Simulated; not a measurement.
# Molecular dynamics of CH9ClSi2 (part 1 of 5)

System: CH9ClSi2.
Method: RKS revPBE-D4/6-31G*.

It belongs to a series of runs on one base structure; here: dynamics from the highest image of the converged band.

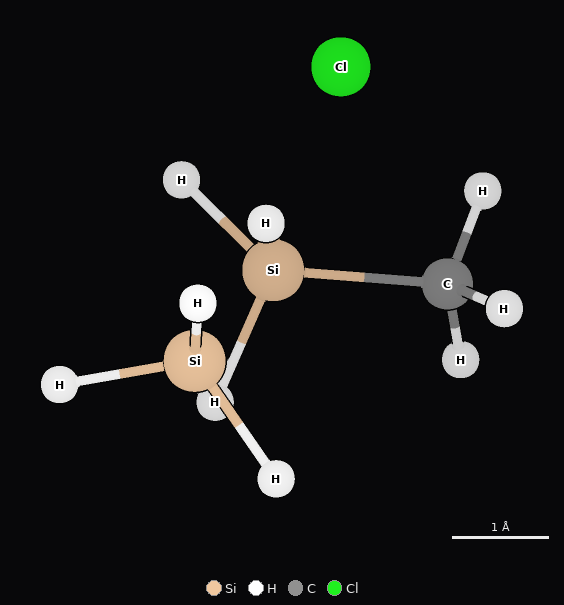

Fig. 1: The input geometry (ball-and-stick view, seen at a tilt).

The input:
```yaml
crystal:
  periodic: [false, false, false]
  atoms:
    - { symbol: Si, position_ang: [-0.837724, 0.206327, -0.020374] }
    - { symbol: Si, position_ang: [0.850257, -1.47431, 1.037075] }
    - { symbol: H, position_ang: [-1.2187, -1.190107, -0.496471] }
    - { symbol: H, position_ang: [-1.951726, 0.596876, 0.884566] }
    - { symbol: C, position_ang: [-0.354706, 1.160282, -1.566942] }
    - { symbol: H, position_ang: [0.53107, 0.224492, 1.055584] }
    - { symbol: Cl, position_ang: [0.56785, 2.019305, 1.347682] }
    - { symbol: H, position_ang: [2.000828, -1.245612, 1.968313] }
    - { symbol: H, position_ang: [-0.186934, -2.340661, 1.673852] }
    - { symbol: H, position_ang: [1.331147, -2.012237, -0.27209] }
    - { symbol: H, position_ang: [-0.594191, 2.226578, -1.439095] }
    - { symbol: H, position_ang: [-0.871305, 0.74438, -2.44934] }
    - { symbol: H, position_ang: [0.734333, 1.084689, -1.722758] }
basis:
  gaussian: { orbitals: "6-31G*" }
hamiltonian:
  xc: revpbe
  dispersion: d4
md:
  timestep: 0.5
  n_steps: 200
  ensemble: nve
  temperature: 300.0
  initial_velocities: maxwell_boltzmann
  seed: 9418
```

Command:
```bash
dft run input.yaml --threads 2 --pin off --max-ram 3072MiB --backend cpu --events-out ev --progress --plain --runs-dir out
```

What the program printed:
```
Engine: dft, x86_64-unknown-linux-gnu
Functional definition: revPBE
  parameter kappa = 1.245
  parameter beta = 0.06672455060314922
  exchange = pbe_x(kappa = kappa, mu = beta*pi^2/3)
  correlation = pbe_c(beta = beta)
1214 factors; their error is unknown
mean field evaluation 1: about -29447.1540 eV, gradient 4.7e1 eV
mean field evaluation 2: about -29438.3433 eV, gradient 7.0e1 eV
mean field evaluation 4: about -29452.5633 eV, gradient 6.8e0 eV
mean field evaluation 8: about -29452.7204 eV, gradient 5.5e-2 eV
mean field evaluation 16: about -29452.6283 eV, gradient 6.4e-5 eV
mean field -29452.62828572 eV, -1082.3641257919 hartree, gradient 6.4e-5 eV, S^2 0.000000; 0 other end points of the search recorded, 0 dependent functions left out
the calculation of the forces begins
reference -29452.62833435 eV, -1082.3641275789 hartree; 30, 30 occupied and 60, 60 virtual orbitals, 1214 factors
md step     0: t =     0.00 fs  T =   300.0 K  F+E_penalty+E_count = -29453.49508195 eV  E_kin = 0.426558 eV  conserved = -29453.06852395 eV  (26 SCF iters)
these checks for a lower state are left out or cut short: starts, cluster_reference, orbital_swaps, neighbouring_geometries, increment
1214 factors; their error is unknown
mean field -29452.62438730 eV, -1082.3639825275 hartree, gradient 1.6e-5 eV, S^2 0.000000; 0 other end points of the search recorded, 0 dependent functions left out
the calculation of the forces begins
reference -29452.62443596 eV, -1082.3639843157 hartree; 30, 30 occupied and 60, 60 virtual orbitals, 1214 factors
md step     1: t =     0.50 fs  T =   297.5 K  F+E_penalty+E_count = -29453.49148547 eV  E_kin = 0.423002 eV  conserved = -29453.06848297 eV  (29 SCF iters, 3 dispersion substeps)
[... from here on the SCF iterations and repeated set-up lines of each step are left out, up to the last step ...]
md step     2: t =     1.00 fs  T =   290.6 K  F+E_penalty+E_count = -29453.48160669 eV  E_kin = 0.413202 eV  conserved = -29453.06840445 eV  (29 SCF iters, 3 dispersion substeps)
md step     3: t =     1.50 fs  T =   280.1 K  F+E_penalty+E_count = -29453.46662251 eV  E_kin = 0.398317 eV  conserved = -29453.06830555 eV  (29 SCF iters, 3 dispersion substeps)
md step     4: t =     2.00 fs  T =   267.1 K  F+E_penalty+E_count = -29453.44804751 eV  E_kin = 0.379842 eV  conserved = -29453.06820515 eV  (29 SCF iters, 3 dispersion substeps)
md step     5: t =     2.50 fs  T =   252.7 K  F+E_penalty+E_count = -29453.42744502 eV  E_kin = 0.359328 eV  conserved = -29453.06811748 eV  (29 SCF iters, 3 dispersion substeps)
md step     6: t =     3.00 fs  T =   237.8 K  F+E_penalty+E_count = -29453.40619794 eV  E_kin = 0.338147 eV  conserved = -29453.06805052 eV  (29 SCF iters, 3 dispersion substeps)
md step     7: t =     3.50 fs  T =   223.2 K  F+E_penalty+E_count = -29453.38538857 eV  E_kin = 0.317386 eV  conserved = -29453.06800296 eV  (30 SCF iters, 3 dispersion substeps)
md step     8: t =     4.00 fs  T =   209.5 K  F+E_penalty+E_count = -29453.36580319 eV  E_kin = 0.297834 eV  conserved = -29453.06796907 eV  (29 SCF iters, 3 dispersion substeps)
md step     9: t =     4.50 fs  T =   197.0 K  F+E_penalty+E_count = -29453.34801434 eV  E_kin = 0.280073 eV  conserved = -29453.06794159 eV  (29 SCF iters, 3 dispersion substeps)
md step    10: t =     5.00 fs  T =   186.1 K  F+E_penalty+E_count = -29453.33248644 eV  E_kin = 0.264570 eV  conserved = -29453.06791635 eV  (30 SCF iters, 3 dispersion substeps)
md step    11: t =     5.50 fs  T =   177.1 K  F+E_penalty+E_count = -29453.31964675 eV  E_kin = 0.251755 eV  conserved = -29453.06789155 eV  (29 SCF iters, 3 dispersion substeps)
md step    12: t =     6.00 fs  T =   170.2 K  F+E_penalty+E_count = -29453.30990382 eV  E_kin = 0.242034 eV  conserved = -29453.06787009 eV  (29 SCF iters, 3 dispersion substeps)
md step    13: t =     6.50 fs  T =   165.8 K  F+E_penalty+E_count = -29453.30360709 eV  E_kin = 0.235750 eV  conserved = -29453.06785692 eV  (29 SCF iters, 3 dispersion substeps)
md step    14: t =     7.00 fs  T =   164.0 K  F+E_penalty+E_count = -29453.30097459 eV  E_kin = 0.233118 eV  conserved = -29453.06785696 eV  (30 SCF iters, 3 dispersion substeps)
md step    15: t =     7.50 fs  T =   164.7 K  F+E_penalty+E_count = -29453.30201813 eV  E_kin = 0.234145 eV  conserved = -29453.06787291 eV  (29 SCF iters, 3 dispersion substeps)
md step    16: t =     8.00 fs  T =   167.8 K  F+E_penalty+E_count = -29453.30649750 eV  E_kin = 0.238593 eV  conserved = -29453.06790487 eV  (29 SCF iters, 3 dispersion substeps)
md step    17: t =     8.50 fs  T =   173.0 K  F+E_penalty+E_count = -29453.31392193 eV  E_kin = 0.245972 eV  conserved = -29453.06794949 eV  (29 SCF iters, 3 dispersion substeps)
md step    18: t =     9.00 fs  T =   179.8 K  F+E_penalty+E_count = -29453.32360816 eV  E_kin = 0.255608 eV  conserved = -29453.06799966 eV  (29 SCF iters, 3 dispersion substeps)
md step    19: t =     9.50 fs  T =   187.6 K  F+E_penalty+E_count = -29453.33479078 eV  E_kin = 0.266744 eV  conserved = -29453.06804688 eV  (29 SCF iters, 3 dispersion substeps)
md step    20: t =    10.00 fs  T =   196.0 K  F+E_penalty+E_count = -29453.34675889 eV  E_kin = 0.278676 eV  conserved = -29453.06808276 eV  (29 SCF iters, 3 dispersion substeps)
md step    21: t =    10.50 fs  T =   204.6 K  F+E_penalty+E_count = -29453.35898591 eV  E_kin = 0.290884 eV  conserved = -29453.06810221 eV  (30 SCF iters, 3 dispersion substeps)
md step    22: t =    11.00 fs  T =   213.2 K  F+E_penalty+E_count = -29453.37120849 eV  E_kin = 0.303102 eV  conserved = -29453.06810611 eV  (29 SCF iters, 3 dispersion substeps)
md step    23: t =    11.50 fs  T =   221.8 K  F+E_penalty+E_count = -29453.38341751 eV  E_kin = 0.315316 eV  conserved = -29453.06810130 eV  (30 SCF iters, 3 dispersion substeps)
md step    24: t =    12.00 fs  T =   230.4 K  F+E_penalty+E_count = -29453.39575176 eV  E_kin = 0.327651 eV  conserved = -29453.06810048 eV  (29 SCF iters, 3 dispersion substeps)
md step    25: t =    12.50 fs  T =   239.3 K  F+E_penalty+E_count = -29453.40831282 eV  E_kin = 0.340195 eV  conserved = -29453.06811775 eV  (28 SCF iters, 3 dispersion substeps)
md step    26: t =    13.00 fs  T =   248.1 K  F+E_penalty+E_count = -29453.42096139 eV  E_kin = 0.352799 eV  conserved = -29453.06816281 eV  (28 SCF iters, 3 dispersion substeps)
md step    27: t =    13.50 fs  T =   256.7 K  F+E_penalty+E_count = -29453.43317615 eV  E_kin = 0.364938 eV  conserved = -29453.06823784 eV  (29 SCF iters, 3 dispersion substeps)
md step    28: t =    14.00 fs  T =   264.2 K  F+E_penalty+E_count = -29453.44404223 eV  E_kin = 0.375710 eV  conserved = -29453.06833264 eV  (28 SCF iters, 3 dispersion substeps)
md step    29: t =    14.50 fs  T =   270.1 K  F+E_penalty+E_count = -29453.45241906 eV  E_kin = 0.383994 eV  conserved = -29453.06842490 eV  (27 SCF iters, 3 dispersion substeps)
md step    30: t =    15.00 fs  T =   273.4 K  F+E_penalty+E_count = -29453.45728690 eV  E_kin = 0.388805 eV  conserved = -29453.06848213 eV  (27 SCF iters, 3 dispersion substeps)
md step    31: t =    15.50 fs  T =   274.1 K  F+E_penalty+E_count = -29453.45823016 eV  E_kin = 0.389761 eV  conserved = -29453.06846940 eV  (27 SCF iters, 3 dispersion substeps)
md step    32: t =    16.00 fs  T =   272.6 K  F+E_penalty+E_count = -29453.45594173 eV  E_kin = 0.387582 eV  conserved = -29453.06836010 eV  (28 SCF iters, 3 dispersion substeps)
md step    33: t =    16.50 fs  T =   270.4 K  F+E_penalty+E_count = -29453.45256443 eV  E_kin = 0.384409 eV  conserved = -29453.06815537 eV  (28 SCF iters, 3 dispersion substeps)
md step    34: t =    17.00 fs  T =   269.9 K  F+E_penalty+E_count = -29453.45161504 eV  E_kin = 0.383718 eV  conserved = -29453.06789666 eV  (28 SCF iters, 3 dispersion substeps)
md step    35: t =    17.50 fs  T =   274.0 K  F+E_penalty+E_count = -29453.45730659 eV  E_kin = 0.389643 eV  conserved = -29453.06766384 eV  (28 SCF iters, 3 dispersion substeps)
md step    36: t =    18.00 fs  T =   285.4 K  F+E_penalty+E_count = -29453.47332294 eV  E_kin = 0.405774 eV  conserved = -29453.06754853 eV  (28 SCF iters, 3 dispersion substeps)
md step    37: t =    18.50 fs  T =   305.1 K  F+E_penalty+E_count = -29453.50146260 eV  E_kin = 0.433855 eV  conserved = -29453.06760746 eV  (28 SCF iters, 3 dispersion substeps)
md step    38: t =    19.00 fs  T =   332.6 K  F+E_penalty+E_count = -29453.54080497 eV  E_kin = 0.472973 eV  conserved = -29453.06783163 eV  (28 SCF iters, 3 dispersion substeps)
md step    39: t =    19.50 fs  T =   365.5 K  F+E_penalty+E_count = -29453.58785767 eV  E_kin = 0.519707 eV  conserved = -29453.06815077 eV  (28 SCF iters, 3 dispersion substeps)
md step    40: t =    20.00 fs  T =   400.3 K  F+E_penalty+E_count = -29453.63761834 eV  E_kin = 0.569149 eV  conserved = -29453.06846925 eV  (28 SCF iters, 3 dispersion substeps)
md step    41: t =    20.50 fs  T =   433.4 K  F+E_penalty+E_count = -29453.68501394 eV  E_kin = 0.616303 eV  conserved = -29453.06871079 eV  (28 SCF iters, 3 dispersion substeps)
md step    42: t =    21.00 fs  T =   462.2 K  F+E_penalty+E_count = -29453.72608754 eV  E_kin = 0.657248 eV  conserved = -29453.06883905 eV  (28 SCF iters, 3 dispersion substeps)
md step    43: t =    21.50 fs  T =   485.1 K  F+E_penalty+E_count = -29453.75859933 eV  E_kin = 0.689744 eV  conserved = -29453.06885565 eV  (28 SCF iters, 3 dispersion substeps)
md step    44: t =    22.00 fs  T =   501.6 K  F+E_penalty+E_count = -29453.78205144 eV  E_kin = 0.713266 eV  conserved = -29453.06878554 eV  (27 SCF iters, 3 dispersion substeps)
md step    45: t =    22.50 fs  T =   512.5 K  F+E_penalty+E_count = -29453.79734272 eV  E_kin = 0.728682 eV  conserved = -29453.06866070 eV  (28 SCF iters, 3 dispersion substeps)
md step    46: t =    23.00 fs  T =   518.9 K  F+E_penalty+E_count = -29453.80628220 eV  E_kin = 0.737770 eV  conserved = -29453.06851171 eV  (27 SCF iters, 3 dispersion substeps)
md step    47: t =    23.50 fs  T =   522.4 K  F+E_penalty+E_count = -29453.81111329 eV  E_kin = 0.742751 eV  conserved = -29453.06836219 eV  (28 SCF iters, 3 dispersion substeps)
md step    48: t =    24.00 fs  T =   524.6 K  F+E_penalty+E_count = -29453.81413586 eV  E_kin = 0.745909 eV  conserved = -29453.06822689 eV  (28 SCF iters, 3 dispersion substeps)
md step    49: t =    24.50 fs  T =   527.0 K  F+E_penalty+E_count = -29453.81745756 eV  E_kin = 0.749344 eV  conserved = -29453.06811340 eV  (28 SCF iters, 3 dispersion substeps)
md step    50: t =    25.00 fs  T =   530.9 K  F+E_penalty+E_count = -29453.82286221 eV  E_kin = 0.754838 eV  conserved = -29453.06802381 eV  (28 SCF iters, 3 dispersion substeps)
md step    51: t =    25.50 fs  T =   537.2 K  F+E_penalty+E_count = -29453.83175998 eV  E_kin = 0.763800 eV  conserved = -29453.06795989 eV  (27 SCF iters, 3 dispersion substeps)
md step    52: t =    26.00 fs  T =   546.6 K  F+E_penalty+E_count = -29453.84515564 eV  E_kin = 0.777229 eV  conserved = -29453.06792656 eV  (28 SCF iters, 3 dispersion substeps)
md step    53: t =    26.50 fs  T =   559.6 K  F+E_penalty+E_count = -29453.86357602 eV  E_kin = 0.795642 eV  conserved = -29453.06793364 eV  (28 SCF iters, 3 dispersion substeps)
md step    54: t =    27.00 fs  T =   576.0 K  F+E_penalty+E_count = -29453.88692146 eV  E_kin = 0.818925 eV  conserved = -29453.06799694 eV  (28 SCF iters, 3 dispersion substeps)
md step    55: t =    27.50 fs  T =   595.1 K  F+E_penalty+E_count = -29453.91424605 eV  E_kin = 0.846112 eV  conserved = -29453.06813393 eV  (28 SCF iters, 3 dispersion substeps)
md step    56: t =    28.00 fs  T =   615.5 K  F+E_penalty+E_count = -29453.94354027 eV  E_kin = 0.875188 eV  conserved = -29453.06835177 eV  (28 SCF iters, 3 dispersion substeps)
md step    57: t =    28.50 fs  T =   635.1 K  F+E_penalty+E_count = -29453.97167739 eV  E_kin = 0.903045 eV  conserved = -29453.06863251 eV  (28 SCF iters, 3 dispersion substeps)
md step    58: t =    29.00 fs  T =   651.1 K  F+E_penalty+E_count = -29453.99475186 eV  E_kin = 0.925837 eV  conserved = -29453.06891497 eV  (28 SCF iters, 3 dispersion substeps)
md step    59: t =    29.50 fs  T =   661.1 K  F+E_penalty+E_count = -29454.00904925 eV  E_kin = 0.939959 eV  conserved = -29453.06909071 eV  (27 SCF iters, 3 dispersion substeps)
md step    60: t =    30.00 fs  T =   663.7 K  F+E_penalty+E_count = -29454.01267976 eV  E_kin = 0.943648 eV  conserved = -29453.06903136 eV  (27 SCF iters, 3 dispersion substeps)
md step    61: t =    30.50 fs  T =   660.2 K  F+E_penalty+E_count = -29454.00740522 eV  E_kin = 0.938739 eV  conserved = -29453.06866586 eV  (28 SCF iters, 3 dispersion substeps)
md step    62: t =    31.00 fs  T =   655.1 K  F+E_penalty+E_count = -29453.99950087 eV  E_kin = 0.931422 eV  conserved = -29453.06807923 eV  (28 SCF iters, 3 dispersion substeps)
md step    63: t =    31.50 fs  T =   654.6 K  F+E_penalty+E_count = -29453.99827815 eV  E_kin = 0.930738 eV  conserved = -29453.06754034 eV  (27 SCF iters, 3 dispersion substeps)
md step    64: t =    32.00 fs  T =   664.4 K  F+E_penalty+E_count = -29454.01201867 eV  E_kin = 0.944653 eV  conserved = -29453.06736543 eV  (27 SCF iters, 3 dispersion substeps)
md step    65: t =    32.50 fs  T =   686.2 K  F+E_penalty+E_count = -29454.04334775 eV  E_kin = 0.975659 eV  conserved = -29453.06768872 eV  (28 SCF iters, 3 dispersion substeps)
md step    66: t =    33.00 fs  T =   716.6 K  F+E_penalty+E_count = -29454.08732110 eV  E_kin = 1.018973 eV  conserved = -29453.06834777 eV  (28 SCF iters, 3 dispersion substeps)
md step    67: t =    33.50 fs  T =   748.9 K  F+E_penalty+E_count = -29454.13379430 eV  E_kin = 1.064780 eV  conserved = -29453.06901382 eV  (28 SCF iters, 3 dispersion substeps)
md step    68: t =    34.00 fs  T =   775.6 K  F+E_penalty+E_count = -29454.17227454 eV  E_kin = 1.102853 eV  conserved = -29453.06942171 eV  (28 SCF iters, 3 dispersion substeps)
md step    69: t =    34.50 fs  T =   792.3 K  F+E_penalty+E_count = -29454.19596465 eV  E_kin = 1.126471 eV  conserved = -29453.06949414 eV  (28 SCF iters, 3 dispersion substeps)
md step    70: t =    35.00 fs  T =   797.4 K  F+E_penalty+E_count = -29454.20312620 eV  E_kin = 1.133821 eV  conserved = -29453.06930558 eV  (28 SCF iters, 3 dispersion substeps)
md step    71: t =    35.50 fs  T =   792.7 K  F+E_penalty+E_count = -29454.19613726 eV  E_kin = 1.127153 eV  conserved = -29453.06898428 eV  (27 SCF iters, 3 dispersion substeps)
md step    72: t =    36.00 fs  T =   781.4 K  F+E_penalty+E_count = -29454.17962705 eV  E_kin = 1.110987 eV  conserved = -29453.06864031 eV  (28 SCF iters, 3 dispersion substeps)
md step    73: t =    36.50 fs  T =   766.9 K  F+E_penalty+E_count = -29454.15879662 eV  E_kin = 1.090458 eV  conserved = -29453.06833821 eV  (28 SCF iters, 3 dispersion substeps)
md step    74: t =    37.00 fs  T =   752.7 K  F+E_penalty+E_count = -29454.13836913 eV  E_kin = 1.070267 eV  conserved = -29453.06810179 eV  (29 SCF iters, 3 dispersion substeps)
md step    75: t =    37.50 fs  T =   741.4 K  F+E_penalty+E_count = -29454.12212867 eV  E_kin = 1.054194 eV  conserved = -29453.06793496 eV  (29 SCF iters, 3 dispersion substeps)
md step    76: t =    38.00 fs  T =   734.9 K  F+E_penalty+E_count = -29454.11280617 eV  E_kin = 1.044974 eV  conserved = -29453.06783241 eV  (29 SCF iters, 3 dispersion substeps)
md step    77: t =    38.50 fs  T =   734.5 K  F+E_penalty+E_count = -29454.11210862 eV  E_kin = 1.044318 eV  conserved = -29453.06779092 eV  (29 SCF iters, 3 dispersion substeps)
md step    78: t =    39.00 fs  T =   740.5 K  F+E_penalty+E_count = -29454.12073950 eV  E_kin = 1.052926 eV  conserved = -29453.06781316 eV  (29 SCF iters, 3 dispersion substeps)
md step    79: t =    39.50 fs  T =   752.8 K  F+E_penalty+E_count = -29454.13834813 eV  E_kin = 1.070440 eV  conserved = -29453.06790775 eV  (27 SCF iters, 3 dispersion substeps)
md step    80: t =    40.00 fs  T =   770.3 K  F+E_penalty+E_count = -29454.16341101 eV  E_kin = 1.095326 eV  conserved = -29453.06808465 eV  (28 SCF iters, 3 dispersion substeps)
md step    81: t =    40.50 fs  T =   791.1 K  F+E_penalty+E_count = -29454.19311469 eV  E_kin = 1.124769 eV  conserved = -29453.06834581 eV  (28 SCF iters, 3 dispersion substeps)
md step    82: t =    41.00 fs  T =   812.1 K  F+E_penalty+E_count = -29454.22338077 eV  E_kin = 1.154709 eV  conserved = -29453.06867167 eV  (28 SCF iters, 3 dispersion substeps)
md step    83: t =    41.50 fs  T =   830.1 K  F+E_penalty+E_count = -29454.24923944 eV  E_kin = 1.180234 eV  conserved = -29453.06900523 eV  (28 SCF iters, 3 dispersion substeps)
md step    84: t =    42.00 fs  T =   841.5 K  F+E_penalty+E_count = -29454.26577521 eV  E_kin = 1.196533 eV  conserved = -29453.06924173 eV  (28 SCF iters, 3 dispersion substeps)
md step    85: t =    42.50 fs  T =   844.3 K  F+E_penalty+E_count = -29454.26974075 eV  E_kin = 1.200492 eV  conserved = -29453.06924878 eV  (28 SCF iters, 3 dispersion substeps)
md step    86: t =    43.00 fs  T =   838.7 K  F+E_penalty+E_count = -29454.26150407 eV  E_kin = 1.192573 eV  conserved = -29453.06893113 eV  (28 SCF iters, 3 dispersion substeps)
md step    87: t =    43.50 fs  T =   828.5 K  F+E_penalty+E_count = -29454.24633046 eV  E_kin = 1.178002 eV  conserved = -29453.06832875 eV  (28 SCF iters, 3 dispersion substeps)
md step    88: t =    44.00 fs  T =   820.0 K  F+E_penalty+E_count = -29454.23358223 eV  E_kin = 1.165905 eV  conserved = -29453.06767707 eV  (28 SCF iters, 3 dispersion substeps)
md step    89: t =    44.50 fs  T =   819.9 K  F+E_penalty+E_count = -29454.23310865 eV  E_kin = 1.165790 eV  conserved = -29453.06731900 eV  (28 SCF iters, 3 dispersion substeps)
md step    90: t =    45.00 fs  T =   831.8 K  F+E_penalty+E_count = -29454.25020735 eV  E_kin = 1.182730 eV  conserved = -29453.06747777 eV  (28 SCF iters, 3 dispersion substeps)
md step    91: t =    45.50 fs  T =   854.0 K  F+E_penalty+E_count = -29454.28240948 eV  E_kin = 1.214330 eV  conserved = -29453.06807985 eV  (28 SCF iters, 3 dispersion substeps)
md step    92: t =    46.00 fs  T =   880.3 K  F+E_penalty+E_count = -29454.32054851 eV  E_kin = 1.251734 eV  conserved = -29453.06881432 eV  (28 SCF iters, 3 dispersion substeps)
md step    93: t =    46.50 fs  T =   903.0 K  F+E_penalty+E_count = -29454.35330428 eV  E_kin = 1.283945 eV  conserved = -29453.06935948 eV  (28 SCF iters, 3 dispersion substeps)
md step    94: t =    47.00 fs  T =   916.0 K  F+E_penalty+E_count = -29454.37202046 eV  E_kin = 1.302461 eV  conserved = -29453.06955913 eV  (28 SCF iters, 3 dispersion substeps)
md step    95: t =    47.50 fs  T =   916.9 K  F+E_penalty+E_count = -29454.37320901 eV  E_kin = 1.303774 eV  conserved = -29453.06943453 eV  (28 SCF iters, 3 dispersion substeps)
md step    96: t =    48.00 fs  T =   906.8 K  F+E_penalty+E_count = -29454.35841152 eV  E_kin = 1.289311 eV  conserved = -29453.06910075 eV  (28 SCF iters, 3 dispersion substeps)
md step    97: t =    48.50 fs  T =   888.9 K  F+E_penalty+E_count = -29454.33256066 eV  E_kin = 1.263877 eV  conserved = -29453.06868316 eV  (28 SCF iters, 3 dispersion substeps)
md step    98: t =    49.00 fs  T =   867.7 K  F+E_penalty+E_count = -29454.30207644 eV  E_kin = 1.233800 eV  conserved = -29453.06827609 eV  (28 SCF iters, 3 dispersion substeps)
md step    99: t =    49.50 fs  T =   847.8 K  F+E_penalty+E_count = -29454.27336309 eV  E_kin = 1.205426 eV  conserved = -29453.06793699 eV  (27 SCF iters, 3 dispersion substeps)
md step   100: t =    50.00 fs  T =   832.8 K  F+E_penalty+E_count = -29454.25183891 eV  E_kin = 1.184142 eV  conserved = -29453.06769703 eV  (28 SCF iters, 3 dispersion substeps)
md step   101: t =    50.50 fs  T =   825.5 K  F+E_penalty+E_count = -29454.24137311 eV  E_kin = 1.173800 eV  conserved = -29453.06757359 eV  (28 SCF iters, 3 dispersion substeps)
md step   102: t =    51.00 fs  T =   827.4 K  F+E_penalty+E_count = -29454.24396454 eV  E_kin = 1.176387 eV  conserved = -29453.06757715 eV  (27 SCF iters, 3 dispersion substeps)
```

Time and hardware: the revPBE-D4/6-31G* dynamics run behind this (13 atoms in its input) took 4.6 min of wall time on 2 threads of Intel Xeon Platinum 8488C (Sapphire Rapids), with a peak memory of 0.16 GiB. The host was shared, and the program was a development build.
